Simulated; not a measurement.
**Run report: Pb, geometry relaxation**

System: Pb (2 atoms in the cell).
Method: DFT, PBE, PAW with the program's default frozen-core files, scalar-relativistic, no spin polarisation.

Its volume is 0.60 times that of the source entry. It belongs to a series of runs on one base structure; here: shape and atoms relaxed at 0.6 of the volume. Figures and captions count atoms from 1; the log counts them from 0 in places.

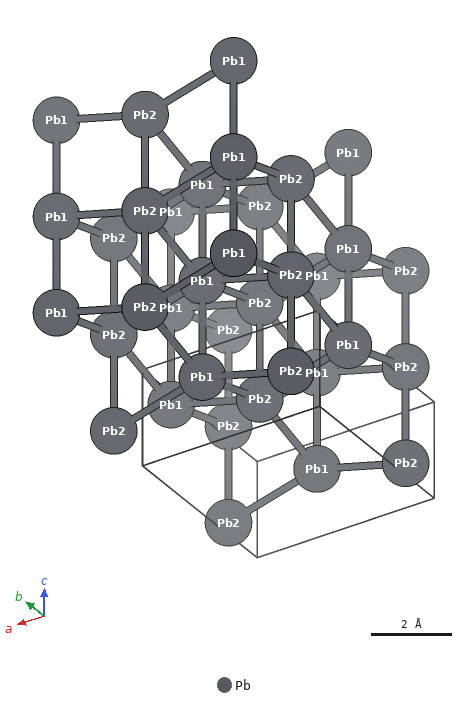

Figure 1. The input geometry (ball-and-stick view of the cell 2 times as large as that of the calculation, set on its symmetry axes, repeated 1 × 2 × 3, seen at an oblique angle; atoms are numbered from 1 in the order of the input). An atom can appear more than once, as a periodic image.

Input:
```yaml
crystal:
  lattice:
    - [-2.6555670234, 2.6555670234, 1.4164626847]
    - [2.6555670234, -2.6555670234, 1.4164626847]
    - [2.6555670234, 2.6555670234, -1.4164626847]
  atoms:
    - { symbol: Pb, position: [-0.375, -0.125, -0.25] }
    - { symbol: Pb, position: [0.375, 0.125, 0.25] }
kpoints:
  mp_grid: { grid: [14, 14, 14] }
scf:
  occupations: { method: fermi_dirac, width: 0.05 }
hamiltonian:
  xc: pbe
  pseudopotentials: { kind: paw }
output:
  forces: true
  stress: true
  write_density: true
  write_potential: true
  elf: true
  volumetric_format: npy
relax:
  f_tol: 0.005
  max_steps: 30
  cell: { stress_tol: 0.35, fix: [volume] }
```

Hardware: 1 thread of Arm Neoverse V1, 24 GiB of memory available, shared host.

Command:
```bash
dft run input.yaml --threads 1 --pin off --max-ram 2048MiB --backend cpu --events-out ev --progress --plain --runs-dir out
```

The program's output:
```
Engine: dft, aarch64-unknown-linux-gnu
Pseudopotentials: kind: paw
Pseudopotential: Pb, paw, valence charge 14, recommended cutoff 420 eV (normal), Pb.paw
Functional definition: PBE
  parameter kappa = 0.804
  parameter beta = 0.06672455060314922
  exchange = pbe_x(kappa = kappa, mu = beta*pi^2/3)
  correlation = pbe_c(beta = beta)
Crystal: 2 atoms, lattice volume = 39.956 Å³
Basis set: ecut = 420 eV, 789 PW (Γ), exchange–correlation on 54×54×54 points (8 copies of the dense FFT grid, shifted against one another)
Bands: 18, of which v1, the nominal top of the filled ones, is band 14 counted from 1 (13 counted from 0)
Symmetry: 16 space group operations
Space group: I41/amd (ITA 141), of the structure as read, at distance tolerance 3.4e-5 Å
k-points: 244 of 2744
Non-local potential: Pb, projectors of the file, l = 0: 2, l = 1: 2, l = 2: 2, l = 3: 2
PAW form: soft (Blöchl's): semilocal exchange-correlation on the pseudo side does not see the compensation charge
PAW one-centre angular grid: Pb, 590 points (default); XC on 64 Gauss nodes
Initial density: superposition of atomic densities (neutral atoms: chi_scale 0, normalization atom), corrected by the library's trained network
Initial wavefunctions: pseudopotential atomic-orbital guess
Functional: x = pbe(κ = 0.804, μ = 0.2195149727645171), c = pbe(β = 0.06672455060314922)
SCF iter   1: F=—  HF=-23809.233860 eV  |F-HF|=—  |Δ(HF+E_count)|=         —  Δρ=2.19e-3  dr2=1.16e-3  ethr=1.77e-3  ⟨swp⟩=6.8  Hψ=25258  notcnv=0
preconditioner: auto → Kerker (q_TF=auto, 2.571 Å⁻¹)  [metal: Δε(μ)=0.011 eV  Ē_g=19.431 eV  σ=0.050 eV  W_gap=0.06  n_scr=16 (ndim 8)  ℏωp=31.1 eV  f_vac=0.000  D(μ)=0.93/eV (n_scr^D=4)]
SCF iter   2: F=—  HF=-23809.231793 eV  |F-HF|=—  |Δ(HF+E_count)|=   2.07e-3  Δρ=1.13e-3  dr2=3.81e-4  ethr=4.14e-6  ⟨swp⟩=2.6  Hψ=10474  notcnv=0  defer=2
SCF iter   3: F=—  HF=-23809.231843 eV  |F-HF|=—  |Δ(HF+E_count)|=   5.04e-5  Δρ=4.56e-4  dr2=7.42e-5  ethr=1.36e-6  ⟨swp⟩=2.3  Hψ=7549  notcnv=0  defer=2
SCF iter   4: F=—  HF=-23809.231831 eV  |F-HF|=—  |Δ(HF+E_count)|=   1.19e-5  Δρ=1.21e-4  dr2=5.72e-6  ethr=2.65e-7  ⟨swp⟩=2.2  Hψ=7072  notcnv=0  defer=2
SCF iter   5: F=—  HF=-23809.231830 eV  |F-HF|=—  |Δ(HF+E_count)|=   9.19e-7  Δρ=4.02e-5  dr2=3.27e-7  ethr=2.04e-8  ⟨swp⟩=2.0  Hψ=7846  notcnv=0  defer=2
SCF iter   6: F=-23809.231830 eV  HF=-23809.231830 eV  |F-HF|=5.16e-8  |Δ(HF+E_count)|=   5.16e-9  Δρ=1.69e-5  dr2=6.75e-8  ethr=3.57e-10  ⟨swp⟩=10.0  Hψ=29747  notcnv=0
SCF 1 converged in 6 iterations: F = -23809.231830 eV  dr2 = 6.75e-8
  greatest PAW one-centre occupation: 0.977 electrons in one spin orbital (limit 2), on the Pb atom at site 1 (counted from 0), in its partial waves of l = 2
relax step   1: F+E_penalty+E_count = -23809.23183014 eV  Δ(F+E_penalty+E_count) = +0.000e0 eV  max|allowed force component| = 3.469e-18 eV/Å  Δτ_max = 0.0000 Å  P = +66.233 GPa  Ω = 39.956 Å³  fix = [volume]  reactions: volume +66.233 GPa  (6 SCF iters, dr2 threshold 1.00e-7 eV, accepted)
Initial density: handed on by an earlier stage of this run
Initial wavefunctions: those handed on with the density
iter 1 solved again at ethr=2.65e-7 eV; its pass at ethr=3.10e-3 eV (dr2=7.42e-5 eV) is discarded
SCF iter   1: F=—  HF=-23809.231989 eV  |F-HF|=—  |Δ(HF+E_count)|=         —  Δρ=4.88e-4  dr2=4.67e-5  ethr=2.65e-7  ⟨swp⟩=3.5  Hψ=34206  notcnv=0
preconditioner: auto → Kerker (q_TF=auto, 2.571 Å⁻¹)  [metal: Δε(μ)=0.040 eV  Ē_g=19.424 eV  σ=0.050 eV  W_gap=0.19  n_scr=16 (ndim 8)  ℏωp=31.1 eV  f_vac=0.000  D(μ)=0.83/eV (n_scr^D=4)]
SCF iter   2: F=—  HF=-23809.231996 eV  |F-HF|=—  |Δ(HF+E_count)|=   6.98e-6  Δρ=3.10e-4  dr2=2.01e-5  ethr=1.67e-7  ⟨swp⟩=1.0  Hψ=4394  notcnv=0
SCF iter   3: F=—  HF=-23809.231999 eV  |F-HF|=—  |Δ(HF+E_count)|=   3.82e-6  Δρ=2.65e-5  dr2=3.33e-7  ethr=7.18e-8  ⟨swp⟩=2.0  Hψ=7499  notcnv=0
SCF iter   4: F=-23809.231999 eV  HF=-23809.231999 eV  |F-HF|=1.17e-8  |Δ(HF+E_count)|=   1.52e-8  Δρ=9.95e-6  dr2=3.45e-8  ethr=7.14e-10  ⟨swp⟩=10.2  Hψ=31092  notcnv=0
SCF 2 converged in 4 iterations: F = -23809.231999 eV  dr2 = 3.45e-8
relax step   2: F+E_penalty+E_count = -23809.23199938 eV  Δ(F+E_penalty+E_count) = -1.692e-4 eV  max|allowed force component| = 8.674e-19 eV/Å  Δτ_max = 0.0000 Å  P = +66.134 GPa  Ω = 39.956 Å³  energy of the carried Pulay correction = +3.420e-6 eV  fix = [volume]  reactions: volume +66.134 GPa  (4 SCF iters, dr2 threshold 2.00e-7 eV, accepted)
iter 1 solved again at ethr=7.21e-8 eV; its pass at ethr=3.10e-3 eV (dr2=2.02e-5 eV) is discarded
SCF iter   1: F=—  HF=-23809.233138 eV  |F-HF|=—  |Δ(HF+E_count)|=         —  Δρ=2.40e-4  dr2=1.12e-5  ethr=7.21e-8  ⟨swp⟩=3.5  Hψ=33690  notcnv=0
preconditioner: auto → Kerker (q_TF=auto, 2.571 Å⁻¹)  [metal: Δε(μ)=0.003 eV  Ē_g=19.428 eV  σ=0.050 eV  W_gap=0.02  n_scr=16 (ndim 8)  ℏωp=31.1 eV  f_vac=0.000  D(μ)=0.96/eV (n_scr^D=4)]
SCF iter   2: F=—  HF=-23809.233140 eV  |F-HF|=—  |Δ(HF+E_count)|=   1.91e-6  Δρ=1.52e-4  dr2=4.86e-6  ethr=4.00e-8  ⟨swp⟩=1.0  Hψ=4395  notcnv=0
SCF iter   3: F=-23809.233141 eV  HF=-23809.233141 eV  |F-HF|=1.34e-8  |Δ(HF+E_count)|=   9.25e-7  Δρ=1.17e-5  dr2=6.37e-8  ethr=7.14e-10  ⟨swp⟩=8.8  Hψ=33725  notcnv=0
SCF 3 converged in 3 iterations: F = -23809.233141 eV  dr2 = 6.37e-8
relax step   3: F+E_penalty+E_count = -23809.23314119 eV  Δ(F+E_penalty+E_count) = -1.142e-3 eV  max|allowed force component| = 6.939e-18 eV/Å  Δτ_max = 0.0000 Å  P = +66.163 GPa  Ω = 39.956 Å³  energy of the carried Pulay correction = +1.717e-6 eV  fix = [volume]  reactions: volume +66.163 GPa  (3 SCF iters, dr2 threshold 2.00e-7 eV, accepted)
Initial wavefunctions: pseudopotential atomic-orbital guess (no wavefunctions were taken with the density)
iter 1 solved again at ethr=2.81e-7 eV; its pass at ethr=3.10e-3 eV (dr2=7.87e-5 eV) is discarded
SCF iter   1: F=—  HF=-23809.233137 eV  |F-HF|=—  |Δ(HF+E_count)|=         —  Δρ=1.52e-5  dr2=7.33e-8  ethr=2.81e-7  ⟨swp⟩=3.3  Hψ=38820  notcnv=0
eigensolver tolerance schedule: the retry pair's looser diagonalisation over-reported the residual by 1072.83 of it (diagonalisation noise at 0.11 of the residual, at the tolerance the schedule requests for it); recorded, not acted on — ethr = c·dr2/N_el stays at c = 1.0e-1
SCF iter   2: F=—  HF=-23809.233138 eV  |F-HF|=—  |Δ(HF+E_count)|=   8.22e-7  Δρ=9.54e-6  dr2=3.19e-8  ethr=2.62e-10  ⟨swp⟩=3.1  Hψ=8963  notcnv=0
SCF iter   3: F=-23809.233138 eV  HF=-23809.233138 eV  |F-HF|=3.64e-11  |Δ(HF+E_count)|=   1.18e-9  Δρ=1.08e-6  dr2=4.44e-10  ethr=3.50e-12  ⟨swp⟩=9.4  Hψ=35347  notcnv=0
SCF 4 converged in 3 iterations: F = -23809.233138 eV  dr2 = 4.44e-10
relax step   4: F+E_penalty+E_count = -23809.23313816 eV  Δ(F+E_penalty+E_count) = +3.029e-6 eV  max|allowed force component| = 6.939e-18 eV/Å  Δτ_max = 0.0000 Å  P = +66.163 GPa  Ω = 39.956 Å³  fix = [volume]  reactions: volume +66.163 GPa  stress off target by 4.98e-2 GPa on what of the cell is left free  SCF on the basis re-selected at this cell (its energy is not comparable with the rows above)  (3 SCF iters)
```

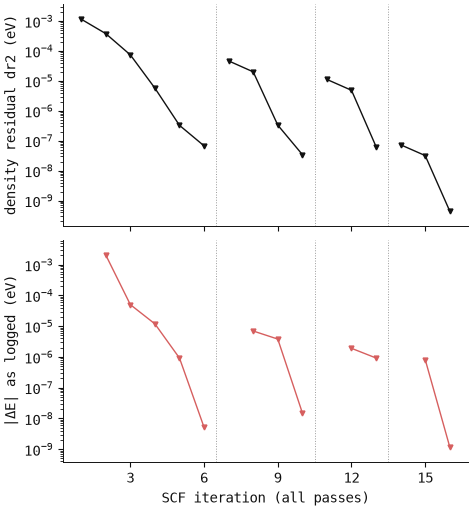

Figure 2. Convergence of the self-consistent field: density residual dr2 and size of the energy change against the SCF iteration. The dotted lines part the SCF passes of the relaxation: geometry steps, rejected trials and re-solves on a re-selected basis. The passes take 6, 4, 3 and 3 iterations.

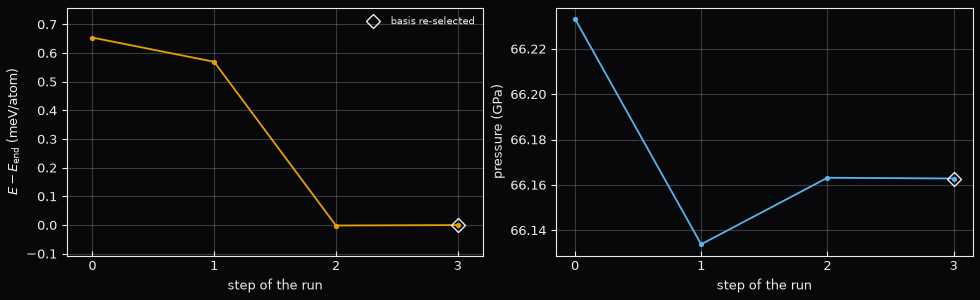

Figure 3. Progress of the relaxation, step by step (the first geometry is step 0 here and step 1 in the log).

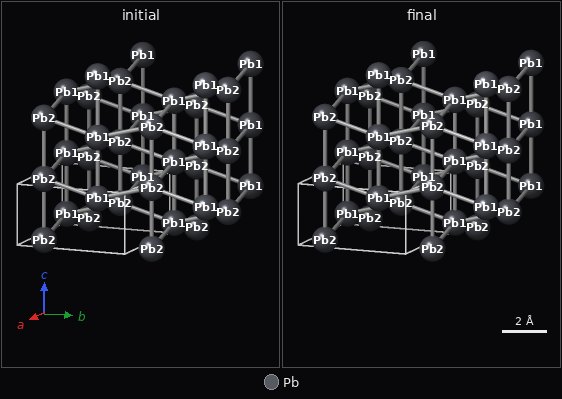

Figure 4. Before (left) and after (right) the relaxation, at one scale (ball-and-stick view of the cell 2 times as large as that of the calculation, set on its symmetry axes, repeated 1 × 2 × 3, seen slightly off an axis). After 2 geometry steps the energy has fallen by 0.7 meV per atom. All forces vanish by symmetry, so only the cell relaxes. Pressure: 66.23 GPa at the start and 66.16 GPa at the end. No atom moves by more than 0.005 Å relative to the cell. The drawn cell changes at constant volume: a = b 5.311 → 5.297 Å (−0.3 %), c 2.833 → 2.848 Å (+0.5 %). Distances before and after: Pb1–Pb1 2.833 → 2.848 Å, Pb1–Pb2 2.748 → 2.742 Å. The space group stays I4_1/amd (No. 141). A last SCF at the same geometry on a re-selected plane-wave basis shifts the energy by +0.0 meV per atom. (Atoms are counted from 1 in the order of the input.)

```
basis re-selected at this cell: Δ(F+E_penalty+E_count) = +3.029e-6 eV, ΔP = -0.000 GPa vs the last step (what re-selecting the basis moved, of the pressure what is left beyond the Pulay correction that the steps carried, after the strain that the cell walked since its last selection, with what the two solves' SCF thresholds leave and, on support functions, any second-order correction that the steps lacked; it is no measure of the basis error at this ecutwfc). This SCF's stress stands 4.98e-2 GPa from its target on what of the cell is left free (relax.cell.stress_tol is 3.50e-1 GPa) and its largest allowed force component is 6.94e-18 eV/Å (relax.f_tol is 5.00e-3 eV/Å): within both
SCF converged after 3 iterations
Free energy (F): -23809.233138 eV
Harris-Foulkes:  -23809.233138 eV  (|F-HF|=3.64e-11)
Internal energy: -23809.225683 eV  (E = F + TS)
E sigma→0 (E₀):  -23809.229411 eV
Entropy (-TS):   -0.007455 eV (-3.728 meV/atom)
Fermi energy:    18.806397 eV
--- Per-component energies (eV) ---
  E_band       = 116.096700
  E_kinetic    = 601.586676
  E_local      = -1514.283613  (includes V_loc(G=0)·N_el)
  E_nonlocal   = 701.442810
  E_hartree    = 641.136269
  E_xc         = -448.652851
  E_vxc        = -274.978259  (∫ρ·V_xc dr)
  E_paw        = -20817.565743  (= ΣΔE_a)
  E_vpaw       = -679.943488  (= ΣTr[D̂ρ^β])
  E_aug_tail   = 0.000102  (compensation charges beyond the density's cutoff)
  E_ewald      = -2972.889332
  E_smearing   = -0.007455  (= −TS)
  E_closure    = 0.000000  (closes the sum)
  Σ components = -23809.233138   (vs F -23809.233138, Δ=0.00e0)
--- Forces (eV/Å), atoms counted from 1 ---
  atom   1  Pb    -0.00000000     0.00000000     0.00000000
  atom   2  Pb     0.00000000    -0.00000000     0.00000000
  max |Σ_I F_I| component: 8.67e-19 eV/Å
--- Stress (GPa, compression-positive) ---
       66.137909      -0.000000      -0.000000
       -0.000000      66.137909       0.000000
        0.000000       0.000000      66.212614
  P = ⅓ Tr σ = 66.1628 GPa (661.628 kbar)
--- Band table (eV; the first three rows and the last of 244) ---
  k-point 0: bands = ["-0.2944", "0.0613", "0.1007", "0.1626", "1.1641", "1.1641", "1.2023", "1.2023", "1.5931", "2.0407", "2.9904", "14.2962", "15.4746", "15.4746", "22.2869", "26.2247", "26.2247", "28.8012"]
  k-point 1: bands = ["-0.2765", "0.0816", "0.0961", "0.1556", "1.1544", "1.1717", "1.2071", "1.2092", "1.5790", "2.0142", "3.0551", "13.4050", "15.5754", "16.2617", "22.5154", "25.8412", "25.9344", "28.4754"]
  k-point 2: bands = ["-0.2234", "0.0833", "0.1338", "0.1439", "1.1231", "1.1925", "1.2191", "1.2291", "1.5362", "1.9404", "3.2511", "12.0874", "15.8730", "17.2601", "23.2082", "24.9692", "25.1888", "27.8502"]
  k-point 243: bands = ["0.0496", "0.0496", "0.4665", "0.4665", "1.0041", "1.0041", "1.1933", "1.1933", "1.2373", "1.2373", "8.9439", "8.9439", "11.4516", "11.4516", "25.5787", "25.5787", "30.9838", "30.9838"]
--- Relaxed structure (3 steps of the walk, 3 accepted, 1 SCFs on fresh bases) ---
  F+E_penalty+E_count = -23809.23313816 eV   max|allowed force component| = 6.939e-18 eV/Å   (the final SCF, on the basis selected at the relaxed cell)
  cell:  # Å, volume = 39.9558 Å³
    - [-2.6483882072151617, 2.6483882072151617, 1.4241521214700767]
    - [2.6483882072151617, -2.6483882072151617, 1.4241521214700767]
    - [2.6483882072151617, 2.6483882072151617, -1.4241521214700767]
  atoms:
    - { symbol: Pb, position: [-0.37500000000000006, -0.12499999999999996, -0.25000000000000006] }
    - { symbol: Pb, position: [0.37500000000000006, 0.12499999999999996, 0.25000000000000006] }
```

File v_z.tsv:
```
# z_ang	v_es[eV]	v_tot[eV]
# format = dft-planar-average/11
# xc	pbe
# density_cutoff_ev	1680
# datasets	Pb=:simpson_from_first_knot:soft
# lattice	-2.648388207	2.648388207	1.424152121
# lattice	2.648388207	-2.648388207	1.424152121
# lattice	2.648388207	2.648388207	-1.424152121
# sites	2
# site	82	0.000000000	-1.324194104	-0.356038030
# site	82	-0.000000000	1.324194104	0.356038030
0.000000	1.205335e1	9.638348e-1
0.148408	1.125834e1	5.916737e-2
0.296816	9.539935e0	-2.001948e0
0.445223	7.971499e0	-4.080337e0
0.593631	6.924117e0	-5.650232e0
0.742039	6.349263e0	-6.635831e0
0.890447	6.110203e0	-7.111833e0
1.038854	6.068259e0	-7.201389e0
1.187262	6.198994e0	-6.927950e0
1.335670	6.583905e0	-6.215090e0
1.484078	7.383346e0	-4.937417e0
1.632486	8.695473e0	-3.089765e0
1.780893	1.043740e1	-9.046589e-1
1.929301	1.184163e1	7.253604e-1
2.077709	1.184163e1	7.253604e-1
2.226117	1.043740e1	-9.046589e-1
2.374524	8.695473e0	-3.089765e0
2.522932	7.383346e0	-4.937417e0
2.671340	6.583905e0	-6.215090e0
2.819748	6.198994e0	-6.927950e0
2.968156	6.068259e0	-7.201389e0
3.116563	6.110203e0	-7.111833e0
3.264971	6.349263e0	-6.635831e0
3.413379	6.924117e0	-5.650232e0
3.561787	7.971499e0	-4.080337e0
3.710194	9.539935e0	-2.001948e0
3.858602	1.125834e1	5.916737e-2
```

Trajectory as extended XYZ (Å, eV, eV/Å), 4 frames, from step=1 to step=4:
```
2
Lattice="-2.6556 2.6556 1.4165 2.6556 -2.6556 1.4165 2.6556 2.6556 -1.4165" Properties=species:S:1:pos:R:3:forces:R:3 step=1 energy=-23809.23183 pressure_GPa=66.23
Pb    0.0000   -1.3278   -0.3541    0.0000   0.0000   0.0000
Pb    0.0000    1.3278    0.3541    0.0000   0.0000   0.0000
2
Lattice="-2.6413 2.6413 1.4318 2.6413 -2.6413 1.4318 2.6413 2.6413 -1.4318" Properties=species:S:1:pos:R:3:forces:R:3 step=2 energy=-23809.23200 pressure_GPa=66.13
Pb    0.0000   -1.3207   -0.3579    0.0000   0.0000   0.0000
Pb    0.0000    1.3207    0.3579    0.0000   0.0000   0.0000
2
Lattice="-2.6484 2.6484 1.4242 2.6484 -2.6484 1.4242 2.6484 2.6484 -1.4242" Properties=species:S:1:pos:R:3:forces:R:3 step=3 energy=-23809.23314 pressure_GPa=66.16
Pb    0.0000   -1.3242   -0.3560    0.0000   0.0000   0.0000
Pb    0.0000    1.3242    0.3560    0.0000   0.0000   0.0000
2
Lattice="-2.6484 2.6484 1.4242 2.6484 -2.6484 1.4242 2.6484 2.6484 -1.4242" Properties=species:S:1:pos:R:3:forces:R:3 step=4 energy=-23809.23314 pressure_GPa=66.16
Pb    0.0000   -1.3242   -0.3560    0.0000   0.0000   0.0000
Pb    0.0000    1.3242    0.3560    0.0000   0.0000   0.0000
```

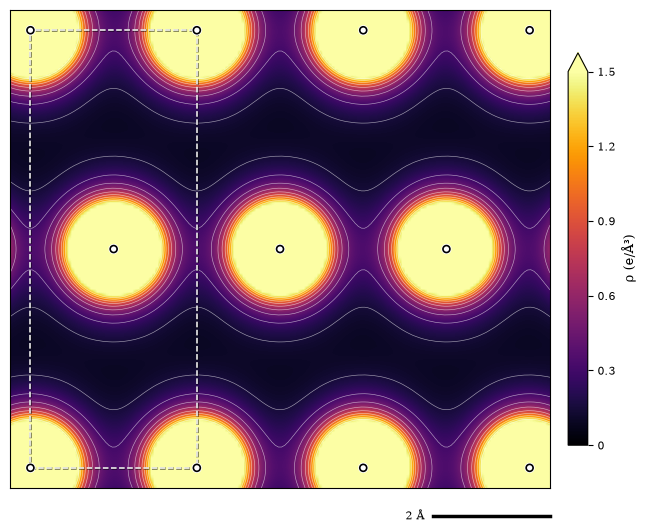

Figure 5. Valence charge density (pseudo) on the (110) plane of the conventional cell. Circles mark the nuclei in the plane (Pb). Atoms in the plane: Pb. Pb–Pb (2.85 Å): ρ at the midpoint is about 0.34 e/Å³. Away from the nuclei the density in this plane falls to 0.1 e/Å³ at its lowest. The fields are those of the smooth PAW valence density.

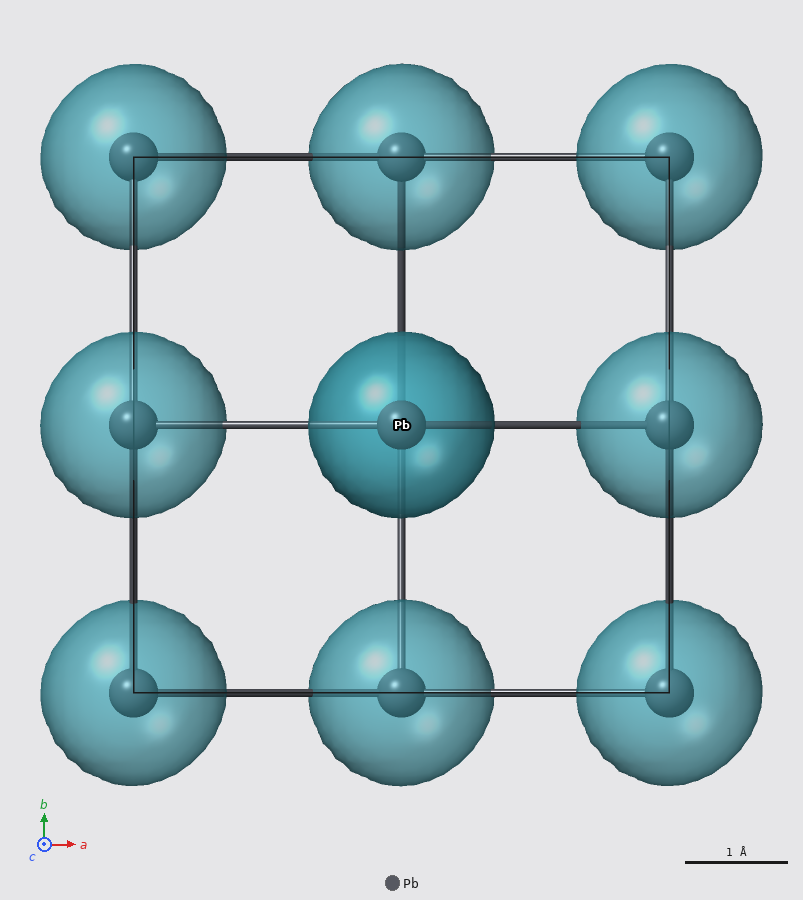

Figure 6. Isosurface of the valence charge density (pseudo) at 1 e/Å³ (cyan), seen along the c axis. Sticks mark near contacts. The outline is the cell set on symmetry axes. At this value the density breaks into separate islands; it holds about 65 % of the electrons treated as valence (semicore included). It is pinched off along the Pb–Pb (2.74 Å) and Pb–Pb (2.85 Å) contacts. On the grid the lowest density along these lines, outside the cores, is 0.42 e/Å³ (Pb–Pb, 2.74 Å) and 0.34 e/Å³ (Pb–Pb, 2.85 Å).

Summary:

| quantity | value |
| --- | --- |
| outcome | converged |
| space group (tolerance 0.01 Å) | I4₁/amd (141) |
| electrons treated | 28 |
| free energy | −23809.2331 eV |
| Fermi energy | 18.806 eV |
| pressure | 66.16 GPa |
| final volume | 39.96 Å³ |
| largest force (length of the vector) at the end | under 0.001 eV/Å |
| final cell | a = 4.007 Å, b = 4.007 Å, c = 4.007 Å, α = 97.26°, β = 97.26°, γ = 138.36° |
| wall time | 40 s |
| peak memory | 0.44 GiB |

Spin–orbit coupling is left out, which matters for Pb. The cell is under a pressure of 66 GPa at this level, so it is not at its equilibrium volume.
